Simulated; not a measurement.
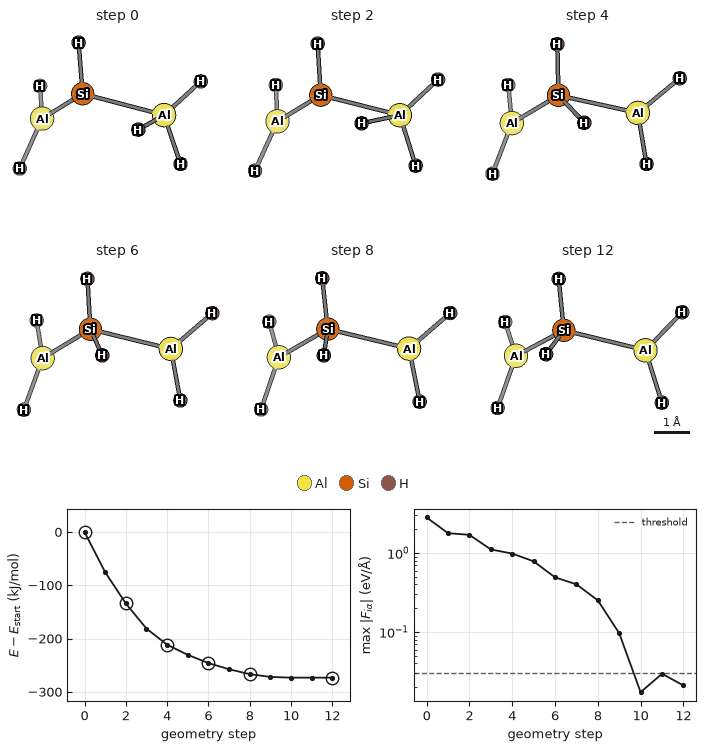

Frames of a relaxation of Al$_{2}$SiH$_{6}$, marked on the history of the run. Style: ball-and-stick. Shown from a free direction.

Computed with an electronic-structure code, RKS PBE-D4/def2-SVP. Settings: force threshold 0.03 eV/Å; at most 250 steps.

What happens along the run?

The energy falls by 273.3 kJ/mol in 12 geometry steps. The largest force component goes from 2.8 to 0.021 eV/Å. The atom that moves furthest after the best rigid fit is an H atom (1.83 Å). Largest moves by element: H 1.83 Å, Al 0.38 Å, Si 0.33 Å. Among the contacts that change: Al–H 1.520 → 3.256 Å, H–Si 2.253 → 1.516 Å, H–Si 1.495 → 1.512 Å, Al–H 1.589 → 1.604 Å. New bonds form: H–Si (2.25 → 1.52 Å). Bonds break: Al–H (1.52 → 3.26 Å). The run took 18 s on 2 threads of Arm Neoverse V1, with other jobs on the host. From step 0 to 2: an H atom moves most (0.39 Å), energy −134.0 kJ/mol. From step 2 to 4: an H atom moves most (0.36 Å), energy −77.4 kJ/mol. From step 4 to 6: an H atom moves most (0.38 Å), energy −34.5 kJ/mol. From step 6 to 8: an H atom moves most (0.39 Å), energy −20.8 kJ/mol. From step 8 to 12: an H atom moves most (0.37 Å), energy −6.63 kJ/mol.

```
step  E − E(0), kJ/mol  largest force component, eV/Å
   0              0.00                         2.8186
   1            -75.31                         1.7837
   2           -134.03                         1.6993
   3           -181.14                         1.1099
   4           -211.40                         0.9848
   5           -230.43                         0.7847
   6           -245.87                         0.4925
   7           -257.48                         0.4015
   8           -266.63                         0.2520
   9           -271.88                         0.0965
  10           -273.19                         0.0173
  11           -273.21                         0.0296
  12           -273.26                         0.0211
```
